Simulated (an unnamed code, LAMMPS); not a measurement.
# How settings change the result for glassy NaFeSi2O6 (120 atoms), part 3 of 4

One fixed geometry of glassy NaFeSi2O6 (120 atoms) is solved on a ladder of settings. A setting counts as converged where the r.m.s. difference of forces stays under 1 % of the r.m.s. force.

unnamed code; Kohn-Sham DFT, PBE, PAW (set soft_2), plane waves.

The cell: 12 Fe, 12 Na, 72 O and 24 Si. The quench rate of 10 K/ps far exceeds what a furnace or splat quench reaches. The starting topology of bonds comes from the classical model. Without a Hubbard term or exact exchange, open shells on Fe are likely too delocalised. Sampling is at Γ alone, for a cell whose shortest periodic width is 12 Å.

So far. Step 7 (Cutoff 250 eV): Forces differ from the reference by 196 meV/Å r.m.s., 16 % of their size, far over a tolerance of 1 %; the energy by +1430 meV/atom, the pressure by +0.92 GPa and the gap by +0.035 eV. The setting is coarser than the default on purpose.

### 8. A changed input

The input is spoilt on purpose; the run shows how that looks.

The input, input.yaml:

```yaml
crystal:
  lattice:
    - [11.8563, 0.0, 0.0]
    - [0.0, 11.8563, 0.0]
    - [0.0, 0.0, 11.8563]
  atoms:
    - { symbol: Fe, position: [0.14913, 0.53871, 0.8977], spin: 5.0 }
    - { symbol: Fe, position: [0.43536, 0.61658, 0.95403], spin: 5.0 }
    - { symbol: Fe, position: [0.82219, 0.42832, 0.42464], spin: -5.0 }
    - { symbol: Fe, position: [0.02793, 0.58675, 0.34511], spin: 5.0 }
    - { symbol: Fe, position: [0.17244, 0.16245, 0.24958], spin: 5.0 }
    - { symbol: Fe, position: [0.60702, 0.85709, 0.37864], spin: -5.0 }
    - { symbol: Fe, position: [0.08959, 0.26808, 0.48592], spin: -5.0 }
    - { symbol: Fe, position: [0.9721, 0.44727, 0.63961], spin: -5.0 }
    - { symbol: Fe, position: [0.159, 0.69574, 0.08159], spin: -5.0 }
    - { symbol: Fe, position: [0.86587, 0.35355, 0.8747], spin: 5.0 }
    - { symbol: Fe, position: [0.49475, 0.17719, 0.7002], spin: 5.0 }
    - { symbol: Fe, position: [0.82793, 0.8709, 0.03806], spin: -5.0 }
    - { symbol: Na, position: [0.40578, 0.34944, 0.14096] }
    - { symbol: Na, position: [0.09062, 0.22643, 0.00371] }
    - { symbol: Na, position: [0.30904, 0.8206, 0.86532] }
    - { symbol: Na, position: [0.70788, 0.00807, 0.74827] }
    - { symbol: Na, position: [0.73581, 0.51268, 0.05985] }
    - { symbol: Na, position: [0.64536, 0.10746, 0.46494] }
    - { symbol: Na, position: [0.74161, 0.00605, 0.24488] }
    - { symbol: Na, position: [0.64799, 0.76124, 0.85909] }
    - { symbol: Na, position: [0.21461167, 0.16245, 0.24958] }
    - { symbol: Na, position: [0.43332, 0.15998, 0.9768] }
    - { symbol: Na, position: [0.74051, 0.18203, 0.02259] }
    - { symbol: Na, position: [0.3666, 0.42391, 0.70233] }
    - { symbol: O, position: [0.18034, 0.76925, 0.62606] }
    - { symbol: O, position: [0.22682, 0.94326, 0.49712] }
    - { symbol: O, position: [0.36437, 0.87645, 0.64995] }
    - { symbol: O, position: [0.53871, 0.01525, 0.31972] }
    - { symbol: O, position: [0.38669, 0.63598, 0.38449] }
    - { symbol: O, position: [0.50628, 0.76685, 0.23594] }
    - { symbol: O, position: [0.6504, 0.22087, 0.67889] }
    - { symbol: O, position: [0.97841, 0.39608, 0.4769] }
    - { symbol: O, position: [0.429, 0.15535, 0.16623] }
    - { symbol: O, position: [0.0271, 0.02104, 0.95226] }
    - { symbol: O, position: [0.52319, 0.47451, 0.96146] }
    - { symbol: O, position: [0.49171, 0.28433, 0.84422] }
    - { symbol: O, position: [0.86753, 0.51507, 0.91658] }
    - { symbol: O, position: [0.9306, 0.87944, 0.16405] }
    - { symbol: O, position: [0.30667, 0.67078, 0.17994] }
    - { symbol: O, position: [0.03613, 0.65524, 0.93195] }
    - { symbol: O, position: [0.8505, 0.14742, 0.17053] }
    - { symbol: O, position: [0.37166, 0.08833, 0.77317] }
    - { symbol: O, position: [0.02825, 0.20336, 0.30847] }
    - { symbol: O, position: [0.18758, 0.20018, 0.80601] }
    - { symbol: O, position: [0.93919, 0.04846, 0.74562] }
    - { symbol: O, position: [0.68106, 0.64187, 0.18232] }
    - { symbol: O, position: [0.89806, 0.19162, 0.9019] }
    - { symbol: O, position: [0.57458, 0.88057, 0.72738] }
    - { symbol: O, position: [0.49067, 0.6326, 0.78929] }
    - { symbol: O, position: [0.06476, 0.71211, 0.22329] }
    - { symbol: O, position: [0.87281, 0.66848, 0.75984] }
    - { symbol: O, position: [0.15708, 0.07122, 0.11741] }
    - { symbol: O, position: [0.85356, 0.33963, 0.69939] }
    - { symbol: O, position: [0.92652, 0.82008, 0.36535] }
    - { symbol: O, position: [0.31803, 0.83905, 0.32592] }
    - { symbol: O, position: [0.11174, 0.92065, 0.3071] }
    - { symbol: O, position: [0.36974, 0.41622, 0.44614] }
    - { symbol: O, position: [0.85289, 0.54396, 0.58298] }
    - { symbol: O, position: [0.58357, 0.45513, 0.75267] }
    - { symbol: O, position: [0.30775, 0.04916, 0.31461] }
    - { symbol: O, position: [0.07879, 0.57087, 0.694] }
    - { symbol: O, position: [0.2357, 0.42754, 0.81842] }
    - { symbol: O, position: [0.2818, 0.64428, 0.94749] }
    - { symbol: O, position: [0.11982, 0.34704, 0.64543] }
    - { symbol: O, position: [0.82878, 0.72316, 0.96509] }
    - { symbol: O, position: [0.81032, 0.98216, 0.92538] }
    - { symbol: O, position: [0.23383, 0.00956, 0.92491] }
    - { symbol: O, position: [0.83484, 0.32648, 0.29886] }
    - { symbol: O, position: [0.08002, 0.62937, 0.48373] }
    - { symbol: O, position: [0.09552, 0.471, 0.26607] }
    - { symbol: O, position: [0.48452, 0.5552, 0.57665] }
    - { symbol: O, position: [0.74499, 0.93324, 0.42683] }
    - { symbol: O, position: [0.16065, 0.8511, 0.0491] }
    - { symbol: O, position: [0.68637, 0.85614, 0.12045] }
    - { symbol: O, position: [0.20452, 0.30958, 0.17216] }
    - { symbol: O, position: [0.13149, 0.48925, 0.05367] }
    - { symbol: O, position: [0.67133, 0.50583, 0.36065] }
    - { symbol: O, position: [0.70057, 0.34509, 0.90806] }
    [... 36 atom lines left out ...]
    - { symbol: Si, position: [0.72429, 0.61114, 0.31103] }
    - { symbol: Si, position: [0.14925, 0.63475, 0.60139] }
    - { symbol: Si, position: [0.91854, 0.24599, 0.23299] }
    - { symbol: Si, position: [0.9227, 0.06345, 0.87628] }
    - { symbol: Si, position: [0.36112, 0.2798, 0.46475] }
    - { symbol: Si, position: [0.49471, 0.90501, 0.62667] }
magnetization:
  spin_polarized: true
kpoints:
  mp_grid: { grid: [1, 1, 1] }
hamiltonian:
  xc: pbe
scf:
  occupations: { method: gaussian, width: 0.05 }
  lower_state_search: "off"
  max_iter: 75
output:
  forces: true
```

The run is started by

```
dft run input.yaml --threads 4 --pin off --max-ram 8192MiB --backend cpu --events-out ev --progress --plain --runs-dir out
```

Numbers of over 12 decimals in the logs are rounded to 6 here.

Log:

```text
Engine: dft, aarch64-unknown-linux-gnu
Pseudopotentials: kind: paw
Pseudopotential: Fe, paw, valence charge 16, recommended cutoff 420 eV (normal), Fe.paw
Pseudopotential: Na, paw, valence charge 9, recommended cutoff 420 eV (normal), Na.paw
Pseudopotential: O, paw, valence charge 6, recommended cutoff 420 eV (normal), O.paw
Pseudopotential: Si, paw, valence charge 4, recommended cutoff 420 eV (normal), Si.paw
[... 5 lines on functional and potentials left out ...]
Crystal: 120 atoms, lattice volume = 1666.662 Å³
Basis set: ecut = 420 eV, 32531 PW (Γ), exchange–correlation on 160×160×160 points (8 copies of the dense FFT grid, shifted against one another)
Bands: 564, of which v1, the nominal top of the filled ones, is band 414 counted from 1 (413 counted from 0)
Symmetry: 1 space group operations
Space group: P1 (ITA 1), of the structure as read, at distance tolerance 1.2e-4 Å
Magnetic group: BNS 1.1 (UNI 1), of the structure as read, at distance tolerance 1.2e-4 Å
k-points: 1
[... 9 lines on functional and potentials left out ...]
Initial density: superposition of atomic densities (chi_scale 0.1, normalization cell, long waves 89 % of neutral atoms (reshape's long-wave potential 1.89 eV rms, cloud 2.32 Å wide))
Starting moments: Σ|m| = 60 μB on 12 of 120 sites
Starting magnetic order: compensated ferrimagnet; no operation exchanges its spin sublattices
Initial wavefunctions: pseudopotential atomic-orbital guess
Functional: x = pbe(κ = 0.804, μ = 0.219515), c = pbe(β = 0.066725)
SCF iter   1: F=—  HF=-127042.899949 eV  |F-HF|=—  |Δ(HF+E_count)|=         —  Δρ=1.99e-1 (↑1.79e-1 ↓1.99e-1)  dr2=1.74e3  dr2_m=2.30e2  M=-2.786 μB ∫|m|=23.470 μB  β_m=0.30  ethr=3.10e-3  ⟨swp⟩=7.5  Hψ=6233  notcnv=0  defer=43
preconditioner: auto → Kerker (q_TF=auto, 2.428 Å⁻¹)  [metal: Δε(μ)=0.023 eV  Ē_g=14.517 eV  σ=0.050 eV  W_gap=0.25  n_scr=388 (ndim 8)  ℏωp=22.8 eV  f_vac=0.095  D(μ)=98.12/eV (n_scr^D=948)]
spin=Collinear: Kerker preconditioning applied to the charge; magnetization (m = ρ↑ − ρ↓) channel mixes plain (no charge-response kernel on spin).
SCF iter   2: F=—  HF=-126974.645173 eV  |F-HF|=—  |Δ(HF+E_count)|=    6.83e1  Δρ=9.81e-2 (↑8.77e-2 ↓9.81e-2)  dr2=4.50e2  dr2_m=2.35e1  M=-8.000 μB ∫|m|=51.368 μB  β_m=0.30  ethr=3.10e-3  ⟨swp⟩=10.5  Hψ=3739  notcnv=0  defer=261
preconditioner: auto → Resta (q_TF=auto, 2.428 Å⁻¹)  ε∞=3.3  [insulator: Δε(μ)=0.280 eV  Ē_g=15.044 eV  σ=0.050 eV  W_gap=1.00  n_scr=388 (ndim 8)  ℏωp=22.9 eV  f_vac=0.092  D(μ)=0.01/eV (n_scr^D=0)  ε∞_Penn≈3.3]
spin=Collinear: Resta preconditioning applied to the charge; magnetization (m = ρ↑ − ρ↓) channel mixes plain (no charge-response kernel on spin).
SCF iter   3: F=—  HF=-126894.100803 eV  |F-HF|=—  |Δ(HF+E_count)|=    8.05e1  Δρ=6.48e-2 (↑4.13e-2 ↓6.48e-2)  dr2=1.77e2  dr2_m=1.30e1  M=-2.472 μB ∫|m|=48.877 μB  β_m=0.30  ethr=3.10e-3  ⟨swp⟩=4.0  Hψ=2664  notcnv=0  defer=283
[...]
SCF iter   5: F=—  HF=-126878.353855 eV  |F-HF|=—  |Δ(HF+E_count)|=    3.50e1  Δρ=6.15e-2 (↑6.15e-2 ↓3.31e-2)  dr2=1.43e2  dr2_m=1.08e1  M=-3.413 μB ∫|m|=46.075 μB  β_m=0.30  ethr=3.10e-3  ⟨swp⟩=6.0  Hψ=2717  notcnv=0  defer=280
SCF iter   6: F=—  HF=-126883.824708 eV  |F-HF|=—  |Δ(HF+E_count)|=    5.47e0  Δρ=5.50e-2 (↑3.15e-2 ↓5.50e-2)  dr2=1.35e2  dr2_m=8.51e0  M=-3.763 μB ∫|m|=48.760 μB  β_m=0.30  ethr=3.10e-3  ⟨swp⟩=5.0  Hψ=3535  notcnv=0  defer=277
SCF iter   7: F=—  HF=-126879.523611 eV  |F-HF|=—  |Δ(HF+E_count)|=    4.30e0  Δρ=3.82e-2 (↑2.64e-2 ↓3.82e-2)  dr2=6.88e1  dr2_m=4.62e0  M=-4.476 μB ∫|m|=48.446 μB  β_m=0.30  ethr=3.10e-3  ⟨swp⟩=3.5  Hψ=2533  notcnv=0  defer=285
SCF iter   8: F=—  HF=-126877.618052 eV  |F-HF|=—  |Δ(HF+E_count)|=    1.91e0  Δρ=3.59e-2 (↑3.59e-2 ↓3.33e-2)  dr2=7.36e1  dr2_m=5.14e0  M=-4.755 μB ∫|m|=51.444 μB  β_m=0.30  ethr=3.10e-3  ⟨swp⟩=4.0  Hψ=2992  notcnv=0  defer=280
SCF iter   9: F=—  HF=-126880.445106 eV  |F-HF|=—  |Δ(HF+E_count)|=    2.83e0  Δρ=3.31e-2 (↑2.55e-2 ↓3.31e-2)  dr2=6.17e1  dr2_m=2.94e0  M=-3.992 μB ∫|m|=50.604 μB  β_m=0.30  ethr=3.10e-3  ⟨swp⟩=4.5  Hψ=2810  notcnv=0  defer=276
[...]
spin-set hold released at iteration 12 (site moments contracting): the magnetisation degrees of freedom join the quasi-Newton model from the next iteration; the mixer history was flushed
[...]
SCF iter  28: F=—  HF=-126876.886694 eV  |F-HF|=—  |Δ(HF+E_count)|=   6.74e-5  Δρ=4.00e-4 (↑2.18e-4 ↓4.00e-4)  dr2=4.70e-3  dr2_m=8.12e-4  M=-2.556 μB ∫|m|=53.957 μB  β_m=0.27  ethr=4.38e-8  ⟨swp⟩=2.0  Hψ=1658  notcnv=0  defer=284  recentre
[...]
SCF iter  32: F=—  HF=-126876.887171 eV  |F-HF|=—  |Δ(HF+E_count)|=   1.29e-7  Δρ=4.00e-5 (↑1.04e-5 ↓4.00e-5)  dr2=3.93e-5  dr2_m=6.32e-6  M=-2.520 μB ∫|m|=53.981 μB  β_m=0.44  ethr=1.97e-9  ⟨swp⟩=2.0  Hψ=1768  notcnv=0  defer=283  recentre
SCF iter  33: F=—  HF=-126876.887171 eV  |F-HF|=—  |Δ(HF+E_count)|=   5.27e-7  Δρ=3.28e-5 (↑3.28e-5 ↓3.26e-5)  dr2=6.55e-5  dr2_m=6.61e-6  M=-2.525 μB ∫|m|=53.982 μB  β_m=0.26  ethr=1.97e-9  ⟨swp⟩=2.0  Hψ=1670  notcnv=0  defer=283
SCF iter  34: F=—  HF=-126876.887170 eV  |F-HF|=—  |Δ(HF+E_count)|=   1.31e-6  Δρ=8.25e-6 (↑2.04e-6 ↓8.25e-6)  dr2=1.70e-6  dr2_m=2.24e-7  M=-2.519 μB ∫|m|=53.983 μB  β_m=0.33  ethr=1.97e-9  ⟨swp⟩=2.0  Hψ=925  notcnv=0  defer=283
SCF iter  35: F=—  HF=-126876.887170 eV  |F-HF|=—  |Δ(HF+E_count)|=   3.52e-8  Δρ=3.03e-6 (↑1.54e-6 ↓3.03e-6)  dr2=2.22e-7  dr2_m=3.76e-8  M=-2.519 μB ∫|m|=53.984 μB  β_m=0.31  ethr=2.06e-10  ⟨swp⟩=1.5  Hψ=845  notcnv=0  defer=283
SCF iter  36: F=—  HF=-126876.887170 eV  |F-HF|=—  |Δ(HF+E_count)|=   4.00e-8  Δρ=3.63e-6 (↑1.11e-6 ↓3.63e-6)  dr2=3.70e-7  dr2_m=4.23e-8  M=-2.519 μB ∫|m|=53.983 μB  β_m=0.26  ethr=2.69e-11  ⟨swp⟩=3.0  Hψ=1655  notcnv=0  defer=283
SCF iter  37: F=-126876.887170 eV  HF=-126876.887170 eV  |F-HF|=7.60e-8  |Δ(HF+E_count)|=   4.98e-8  Δρ=1.44e-6 (↑1.22e-6 ↓1.44e-6)  dr2=9.04e-8  dr2_m=1.31e-8  M=-2.518 μB ∫|m|=53.983 μB  ethr=1.21e-11  ⟨swp⟩=15.5  Hψ=5768  notcnv=0
Error: refused after 37 iterations: one_centre_occupation = 4.07e0 (threshold 2.00e0); read on the Na atom at site 20 (counted from 0), in its partial waves of l = 1. The loop had accepted its state. The figure is how many electrons the atom's PAW partial-wave expansion lays in one spin orbital inside its sphere. [...]
```

It took 3.5 min on 4 threads of Arm Neoverse V1, shared host; peak memory 4.4 GiB.

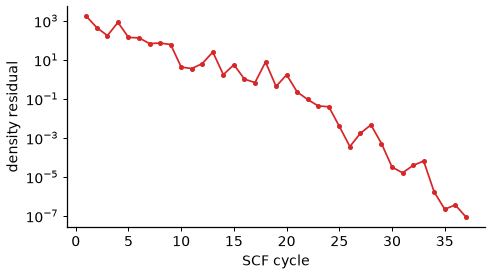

Residual by cycle in this run.

No converged result was reached; the numbers in the log don't describe the system.

After 37 cycles the residual stands at 9.0e-8, still falling.

The program's message: “Error: refused after 37 iterations: one_centre_occupation = 4.07e0 (threshold 2.00e0); read on the Na atom at site 20 (counted from 0), in its partial waves of l = 1. The loop had accepted its state. …”

The fault in the input: atoms that overlap (crystal.atoms[20].position = [0.21461167, 0.16245, 0.24958]). The fix is to restore the position.

### 9. All settings compared

Differences are against the plane-wave reference (Kohn-Sham DFT, PBE, PAW (set soft_2), plane waves), whose r.m.s. force component is 1.23 eV/Å. Energies are set beside the reference only for runs with its functional, potentials and electron count. The program adds a Pulay correction for the finite basis to its stress, so pressure follows the cutoff otherwise than in a code without one. Times are for 4 threads of Arm Neoverse V1, shared host. The reference's time includes grids, which some other runs skip.

```csv
run,"Δ force, r.m.s. (meV/Å)",share of r.m.s. force (%),Δ energy (meV/atom),Δ pressure (GPa),Δ gap (eV),cycles,time,host memory (GiB),moment (μB)
reference,-,-,-,-,-,26,3.1 min,4.5,0.0
dispersion D3(BJ) ‡,56.3,4.57,-,-1.57,0,26,3 min,4.5,0.0
functional PBEsol,68.1,5.52,-,-3.01,-0.0054,27,2.9 min,4.5,0.0
cutoff 200 eV,599,48.5,5604,3.01,-0.133,37,86 s,1.9,0.0
cutoff 250 eV,196,15.9,1430,0.915,0.0351,26,1.7 min,2.4,0.0
```

‡ The program warns that the dispersion model switches parameters near this geometry, so part of these differences may be an artefact.

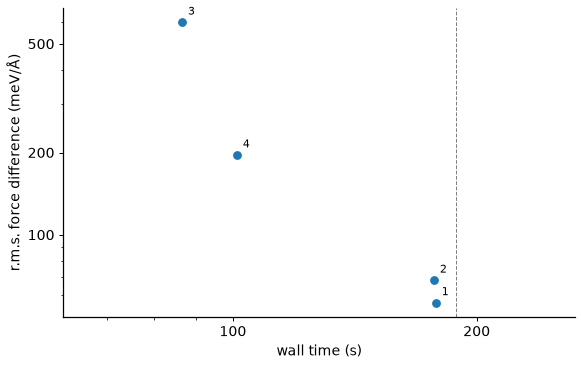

Force difference from the reference against wall time; the dashed line marks the reference's time. Points: 1 dispersion D3(BJ); 2 functional PBEsol; 3 cutoff 200 eV; 4 cutoff 250 eV.

[end of part 3 of 4]

[Logs are printed without paths, hosts, clocks, repeated set-up lines and the standing remarks that a program may print on its own settings, such as how far it seeks lower states.]

[Hosts, paths, dates, database ids (printed as entryN), source tags and the programs' standing remarks are cut or masked in the printed files.]
